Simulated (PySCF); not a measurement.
Run report: AlNH4, geometry relaxation (part 1 of 3)

System: AlNH4 (AlH2(NH2)), SMILES [H][Al]([H])[NH2].
Method: HF/def2-SVPD, RHF, dispersion D3(0), sfX2C (PySCF 2.14.0).

The atoms were displaced at random from an optimised geometry. Figures and captions count atoms from 1; the log counts them from 0 in places.

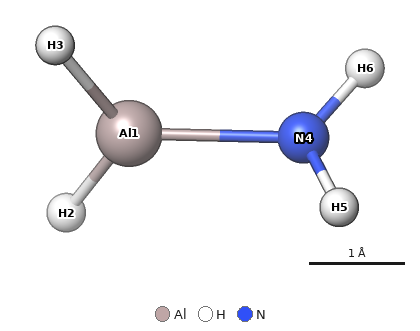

Fig. 1: The starting structure (ball-and-stick view, seen at an oblique angle; atoms are numbered from 1 in the order of the input). Sticks mark near contacts.

### Input (job.py)
```python
from pyscf import gto, scf
from pyscf.geomopt.geometric_solver import kernel as optimise

mol = gto.Mole()
mol.atom = [
    ('Al', (0.426317, 0.633441, 0.036088)),
    ('H', (1.775902, 0.664176, -0.156750)),
    ('H', (-0.401873, 1.952690, 0.138581)),
    ('N', (-0.465770, -0.973237, 0.053983)),
    ('H', (-0.750432, -1.314580, -0.910303)),
    ('H', (-0.834472, -1.453591, 0.924189)),
]
mol.verbose = 3
mol.max_memory = 1860
mol.basis = 'def2-svpd'
mol.spin = 0
mol.build()

mf = scf.RHF(mol)
mf = mf.x2c()
mf = mf.density_fit(auxbasis='cc-pvqz-jkfit')
mf.disp = 'd3zero'
mf.damp = 0.4
mf.conv_tol = 1e-07
mf.diis_start_cycle = 5
mf.init_guess = 'atom'
converged, mol_eq = optimise(mf, maxsteps=50, convergence_set='TURBOMOLE', coordsys='hdlc')
print('converged:', converged)
print(mol_eq.tostring())

mf.reset(mol_eq)
mol = mol_eq
mf.kernel()
energy = mf.e_tot
print('Final energy', energy)
```

Run on 1 thread of Arm Neoverse N1, 24 GiB of memory available, shared host.

Command:
```bash
OMP_NUM_THREADS=1 python job.py
```

### Output
```
#|     Arguments passed to driver run_optimizer():      |#
convergence_set           TURBOMOLE
coordsys                  hdlc
customengine              <pyscf.geomopt.geometric_solver.PySCFEngine object>
maxiter                   50
----------------------------------------------------------
Custom engine selected.
Bonds will be generated from interatomic distances less than 1.20 times sum of covalent radii
18 internal coordinates being used (instead of 18 Cartesians)
Internal coordinate system (atoms numbered from 1):
Distance 1-2
Distance 1-3
Distance 1-4
Distance 4-5
Distance 4-6
Angle 2-1-4
Angle 3-1-4
Angle 1-4-6
Angle 5-4-6
Out-of-Plane 1-2-3-4
Out-of-Plane 4-1-5-6
Dihedral 2-1-4-5
Dihedral 2-1-4-6
Dihedral 3-1-4-5
Dihedral 3-1-4-6
Cartesian-X 1
Cartesian-X 2
Cartesian-X 3
Cartesian-X 4
Cartesian-X 5
Cartesian-X 6
Cartesian-Y 1
Cartesian-Y 2
Cartesian-Y 3
Cartesian-Y 4
Cartesian-Y 5
Cartesian-Y 6
Cartesian-Z 1
Cartesian-Z 2
Cartesian-Z 3
Cartesian-Z 4
Cartesian-Z 5
Cartesian-Z 6
<class 'geometric.internal.Distance'> : 5
<class 'geometric.internal.Angle'> : 4
<class 'geometric.internal.OutOfPlane'> : 2
<class 'geometric.internal.Dihedral'> : 4
<class 'geometric.internal.CartesianX'> : 6
<class 'geometric.internal.CartesianY'> : 6
<class 'geometric.internal.CartesianZ'> : 6
> ===== Optimization Info: ====
> Job type: Energy minimization
> Maximum number of optimization cycles: 50
> Initial / maximum trust radius (Angstrom): 0.100 / 0.300
> Convergence Criteria:
> Will converge when all 5 criteria are reached:
>  |Delta-E| < 1.00e-06
>  RMS-Grad  < 5.00e-04
>  Max-Grad  < 1.00e-03
>  RMS-Disp  < 5.00e-04
>  Max-Disp  < 1.00e-03
> === End Optimization Info ===

Geometry optimization cycle 1
Cartesian coordinates (Angstrom)
 Atom        New coordinates             dX        dY        dZ
  Al   0.426317   0.633441   0.036088    0.000000  0.000000  0.000000
   H   1.775902   0.664176  -0.156750    0.000000  0.000000  0.000000
   H  -0.401873   1.952690   0.138581    0.000000  0.000000  0.000000
   N  -0.465770  -0.973237   0.053983    0.000000  0.000000  0.000000
   H  -0.750432  -1.314580  -0.910303    0.000000  0.000000  0.000000
   H  -0.834472  -1.453591   0.924189    0.000000  0.000000  0.000000

WARN: Mole.unit (angstrom) is changed to Bohr

converged SCF energy = -298.987552622071
--------------- DFsfX2C1eRHF_Scanner gradients ---------------
         x                y                z
0 Al     0.0963395566     0.0199023907    -0.0128256350
1 H    -0.0928961605    -0.0031489213     0.0130703115
2 H     0.0024685387    -0.0070791245    -0.0021452452
3 N     0.0074380611     0.0054345544     0.0033853307
4 H    -0.0039605169    -0.0006160034    -0.0542476650
5 H    -0.0093894790    -0.0144928958     0.0527629031
----------------------------------------------
cycle 1: E = -298.987552622  dE = -298.988  norm(grad) = 0.15764
Step    0 : Gradient = 6.436e-02/9.921e-02 (rms/max) Energy = -298.9875526221
Hessian Eigenvalues: 3.35607e-02 3.59568e-02 3.70932e-02 ... 1.83129e-01 2.42269e-01 2.82494e-01

Geometry optimization cycle 2
Cartesian coordinates (Angstrom)
 Atom        New coordinates             dX        dY        dZ
  Al   0.371919   0.627013   0.048590   -0.054398 -0.006428  0.012502
   H   1.896695   0.680636  -0.167375    0.120793  0.016460 -0.010625
   H  -0.427314   1.980175   0.159018   -0.025441  0.027485  0.020437
   N  -0.478873  -0.961172   0.034529   -0.013103  0.012065 -0.019454
   H  -0.776499  -1.380011  -0.823956   -0.026067 -0.065431  0.086347
   H  -0.836256  -1.437741   0.834981   -0.001784  0.015850 -0.089208
converged SCF energy = -299.014518674577
--------------- DFsfX2C1eRHF_Scanner gradients ---------------
         x                y                z
0 Al     0.0110109462     0.0033346368     0.0020514024
1 H    -0.0118832994    -0.0010916082     0.0010962101
2 H     0.0005897191    -0.0016941930    -0.0025283231
3 N    -0.0048096040    -0.0092779309     0.0005277254
4 H     0.0013716113     0.0054667610    -0.0033412489
5 H     0.0037206268     0.0032623344     0.0021942340
----------------------------------------------
cycle 2: E = -299.014518675  dE = -0.0269661  norm(grad) = 0.0217142
Step    1 : Displace = 8.294e-02/1.224e-01 (rms/max) Trust = 1.000e-01 (=) Grad = 8.865e-03/1.198e-02 (rms/max) E (change) = -299.0145186746 (-2.697e-02) Quality = 1.071
Hessian Eigenvalues: 3.35613e-02 3.59711e-02 3.68618e-02 ... 1.69968e-01 2.51821e-01 2.82918e-01

Geometry optimization cycle 3
Cartesian coordinates (Angstrom)
 Atom        New coordinates             dX        dY        dZ
  Al   0.366191   0.631104   0.034593   -0.005727  0.004091 -0.013997
   H   1.920561   0.688216  -0.166609    0.023867  0.007580  0.000766
   H  -0.429540   1.989220   0.178019   -0.002227  0.009045  0.019000
   N  -0.480788  -0.951964   0.025977   -0.001915  0.009208 -0.008553
   H  -0.780771  -1.414786  -0.809063   -0.004273 -0.034775  0.014892
   H  -0.845981  -1.432890   0.822872   -0.009725  0.004851 -0.012109
converged SCF energy = -299.015528631518
--------------- DFsfX2C1eRHF_Scanner gradients ---------------
         x                y                z
0 Al     0.0025853475     0.0001868933     0.0014542116
1 H    -0.0033273124    -0.0007310445     0.0006854582
2 H    -0.0001887624    -0.0001849692    -0.0018562751
3 N     0.0005370650    -0.0010835453     0.0000087902
4 H    -0.0011664261     0.0021212861    -0.0005765733
5 H     0.0015600883    -0.0003086204     0.0002843884
----------------------------------------------
cycle 3: E = -299.015528632  dE = -0.00100996  norm(grad) = 0.00588982
Step    2 : Displace = 2.308e-02/3.817e-02 (rms/max) Trust = 1.414e-01 (+) Grad = 2.405e-03/3.475e-03 (rms/max) E (change) = -299.0155286315 (-1.010e-03) Quality = 1.323
Hessian Eigenvalues: 2.51231e-02 3.35758e-02 3.63955e-02 ... 1.67138e-01 2.52942e-01 2.82937e-01

Geometry optimization cycle 4
Cartesian coordinates (Angstrom)
 Atom        New coordinates             dX        dY        dZ
  Al   0.362489   0.633413   0.020784   -0.003702  0.002309 -0.013809
   H   1.933444   0.695993  -0.171007    0.012882  0.007777 -0.004399
   H  -0.427354   1.993114   0.199271    0.002186  0.003894  0.021252
   N  -0.485899  -0.948587   0.020446   -0.005111  0.003377 -0.005531
   H  -0.772229  -1.443129  -0.801961    0.008542 -0.028342  0.007103
   H  -0.860779  -1.421905   0.818256   -0.014798  0.010984 -0.004617
converged SCF energy = -299.015837692231
--------------- DFsfX2C1eRHF_Scanner gradients ---------------
         x                y                z
0 Al    -0.0013188719    -0.0003277773     0.0000573952
1 H     0.0011709942    -0.0002941179     0.0010190629
2 H    -0.0003574944     0.0005086031    -0.0013194404
3 N     0.0020309538     0.0013667204     0.0008148618
4 H    -0.0025683528     0.0006123830     0.0000448328
5 H     0.0010427712    -0.0018658113    -0.0006167124
----------------------------------------------
cycle 4: E = -299.015837692  dE = -0.000309061  norm(grad) = 0.00500529
Step    3 : Displace = 1.951e-02/3.054e-02 (rms/max) Trust = 2.000e-01 (+) Grad = 2.043e-03/2.641e-03 (rms/max) E (change) = -299.0158376922 (-3.091e-04) Quality = 1.422
Hessian Eigenvalues: 9.11051e-03 3.35759e-02 3.94684e-02 ... 1.94848e-01 2.57180e-01 2.82898e-01

Geometry optimization cycle 5
Cartesian coordinates (Angstrom)
 Atom        New coordinates             dX        dY        dZ
  Al   0.358674   0.634994   0.006473   -0.003815  0.001580 -0.014310
   H   1.943679   0.706129  -0.187909    0.010235  0.010136 -0.016902
   H  -0.421909   1.994150   0.235448    0.005445  0.001036  0.036178
   N  -0.494569  -0.944822   0.012433   -0.008671  0.003765 -0.008013
   H  -0.744008  -1.485361  -0.794345    0.028221 -0.042232  0.007615
   H  -0.892195  -1.396190   0.813688   -0.031416  0.025715 -0.004568
converged SCF energy = -299.016265361048
--------------- DFsfX2C1eRHF_Scanner gradients ---------------
         x                y                z
0 Al    -0.0046471680    -0.0005301582    -0.0012435824
1 H     0.0051978946     0.0003190337     0.0016317059
2 H    -0.0003676429     0.0011347537    -0.0010092380
3 N     0.0030334517     0.0033300609     0.0011963901
4 H    -0.0041741752    -0.0007830738    -0.0002316701
5 H     0.0009576399    -0.0034706163    -0.0003436055
----------------------------------------------
cycle 5: E = -299.016265361  dE = -0.000427669  norm(grad) = 0.0104183
Step    4 : Displace = 3.295e-02/5.162e-02 (rms/max) Trust = 2.828e-01 (+) Grad = 4.253e-03/5.457e-03 (rms/max) E (change) = -299.0162653610 (-4.277e-04) Quality = 1.815
Hessian Eigenvalues: 8.28575e-04 3.36370e-02 4.31565e-02 ... 2.32604e-01 2.82648e-01 3.46668e-01

Geometry optimization cycle 6
Cartesian coordinates (Angstrom)
 Atom        New coordinates             dX        dY        dZ
  Al   0.318449   0.654164  -0.101907   -0.040225  0.019171 -0.108381
   H   2.003441   0.786982  -0.355933    0.059762  0.080854 -0.168024
   H  -0.362036   1.970048   0.548970    0.059873 -0.024101  0.313522
   N  -0.553200  -0.925780  -0.072154   -0.058631  0.019042 -0.084587
   H  -0.465641  -1.823803  -0.660699    0.278366 -0.338442  0.133646
   H  -1.191340  -1.152714   0.727512   -0.299145  0.243476 -0.086176
converged SCF energy = -299.01145636541
--------------- DFsfX2C1eRHF_Scanner gradients ---------------
         x                y                z
0 Al    -0.0245170008    -0.0004602700    -0.0125422990
1 H     0.0292244532     0.0042620864     0.0039785496
2 H    -0.0004710738     0.0101238042     0.0063833545
3 N     0.0154287702     0.0497651644     0.0026607946
4 H    -0.0008166312    -0.0525133826    -0.0319882809
5 H    -0.0188485176    -0.0111774024     0.0315078812
----------------------------------------------
cycle 6: E = -299.011456365  dE = 0.004809  norm(grad) = 0.0988248
Step    5 : Displace = 2.976e-01/4.584e-01 (rms/max) Trust = 3.000e-01 (+) Grad = 4.035e-02/6.149e-02 (rms/max) E (change) = -299.0114563654 (+4.809e-03) Quality = -1.901
Rejecting step - quality is lower than -1.0
Hessian Eigenvalues: 8.28575e-04 3.36370e-02 4.31565e-02 ... 2.32604e-01 2.82648e-01 3.46668e-01

Geometry optimization cycle 7
Cartesian coordinates (Angstrom)
 Atom        New coordinates             dX        dY        dZ
  Al   0.342381   0.641533  -0.044193    0.023933 -0.012632  0.057714
   H   1.973153   0.744847  -0.273431   -0.030288 -0.042136  0.082502
   H  -0.395358   1.986086   0.391281   -0.033322  0.016037 -0.157688
   N  -0.526521  -0.933003  -0.024737    0.026679 -0.007223  0.047416
   H  -0.603761  -1.655450  -0.745399   -0.138119  0.168352 -0.084700
   H  -1.040223  -1.275112   0.782268    0.151117 -0.122399  0.054756
converged SCF energy = -299.017721099273
--------------- DFsfX2C1eRHF_Scanner gradients ---------------
         x                y                z
0 Al    -0.0148480592    -0.0006415698    -0.0057504481
1 H     0.0177748024     0.0024972102     0.0033609360
2 H    -0.0003726152     0.0047133705     0.0008990931
3 N     0.0086669551     0.0187629554     0.0045599272
4 H    -0.0082596811    -0.0159873955    -0.0133381885
5 H    -0.0029614019    -0.0093445708     0.0102686803
----------------------------------------------
cycle 7: E = -299.017721099  dE = -0.00626473  norm(grad) = 0.0419738
Step    6 : Displace = 1.465e-01/2.265e-01 (rms/max) Trust = 1.488e-01 (x) Grad = 1.714e-02/2.240e-02 (rms/max) E (change) = -299.0177210993 (-1.456e-03) Quality = 0.863
Hessian Eigenvalues: 1.58288e-03 3.37890e-02 4.34477e-02 ... 2.36103e-01 2.83258e-01 4.62573e-01

Geometry optimization cycle 8
Cartesian coordinates (Angstrom)
 Atom        New coordinates             dX        dY        dZ
  Al   0.337873   0.640864  -0.058121   -0.004509 -0.000669 -0.013927
   H   1.978566   0.760347  -0.329429    0.005413  0.015500 -0.055997
   H  -0.380225   1.965979   0.472155    0.015133 -0.020107  0.080874
   N  -0.538446  -0.930743  -0.042199   -0.011924  0.002260 -0.017461
   H  -0.526379  -1.714798  -0.701948    0.077381 -0.059348  0.043451
   H  -1.121717  -1.212749   0.745329   -0.081494  0.062364 -0.036939
converged SCF energy = -299.019272036939
--------------- DFsfX2C1eRHF_Scanner gradients ---------------
         x                y                z
0 Al    -0.0178495630    -0.0002381619    -0.0067549076
1 H     0.0215348079     0.0033722882     0.0031605447
2 H    -0.0001910442     0.0057875044     0.0019511144
3 N     0.0077602729     0.0183181590     0.0015665390
4 H    -0.0061859942    -0.0184642816    -0.0137908591
5 H    -0.0050684794    -0.0087755081     0.0138675687
----------------------------------------------
cycle 8: E = -299.019272037  dE = -0.00155094  norm(grad) = 0.0463612
Step    7 : Displace = 7.578e-02/1.114e-01 (rms/max) Trust = 2.105e-01 (+) Grad = 1.893e-02/2.386e-02 (rms/max) E (change) = -299.0192720369 (-1.551e-03) Quality = 1.706
Hessian Eigenvalues: 1.78892e-03 3.34924e-02 4.08220e-02 ... 1.84181e-01 2.36898e-01 2.88678e-01

Geometry optimization cycle 9
Cartesian coordinates (Angstrom)
 Atom        New coordinates             dX        dY        dZ
  Al   0.351305   0.619518  -0.046815    0.013432 -0.021346  0.011306
   H   1.942905   0.793461  -0.578301   -0.035661  0.033114 -0.248873
   H  -0.321187   1.825099   0.757467    0.059039 -0.140879  0.285312
   N  -0.564399  -0.929501  -0.087076   -0.025954  0.001242 -0.044878
   H  -0.239958  -1.809812  -0.464389    0.286421 -0.095014  0.237560
   H  -1.418994  -0.989866   0.504903   -0.297277  0.222882 -0.240426
converged SCF energy = -299.024559290998
--------------- DFsfX2C1eRHF_Scanner gradients ---------------
         x                y                z
0 Al    -0.0186341626     0.0008514794    -0.0029248381
1 H     0.0251730231     0.0051164140    -0.0036208514
2 H    -0.0003229178     0.0039352940     0.0050327793
3 N     0.0110128549    -0.0088816575    -0.0157344494
4 H     0.0101736539    -0.0077369148    -0.0069345064
5 H    -0.0274024515     0.0067153849     0.0241818660
----------------------------------------------
cycle 9: E = -299.024559291  dE = -0.00528725  norm(grad) = 0.0557705
Step    8 : Displace = 2.921e-01/4.460e-01 (rms/max) Trust = 2.976e-01 (+) Grad = 2.277e-02/3.716e-02 (rms/max) E (change) = -299.0245592910 (-5.287e-03) Quality = 0.662
Hessian Eigenvalues: 5.53436e-03 3.09988e-02 3.54092e-02 ... 1.78396e-01 2.36949e-01 2.98392e-01

Geometry optimization cycle 10
Cartesian coordinates (Angstrom)
 Atom        New coordinates             dX        dY        dZ
  Al   0.379833   0.601637   0.016789    0.028528 -0.017881  0.063605
   H   1.885614   0.754703  -0.543719   -0.057291 -0.038758  0.034582
   H  -0.341605   1.826427   0.659215   -0.020419  0.001328 -0.098252
   N  -0.548146  -0.927634  -0.049597    0.016254  0.001867  0.037479
   H  -0.345488  -1.654681  -0.544224   -0.105530  0.155131 -0.079836
   H  -1.280536  -1.091554   0.547324    0.138458 -0.101687  0.042421
converged SCF energy = -299.016793230946
```

Run time: the PySCF run behind this (6 atoms in its input) took 40 s of wall time on one thread of Arm Neoverse N1. The machine was shared, so the time is rough.
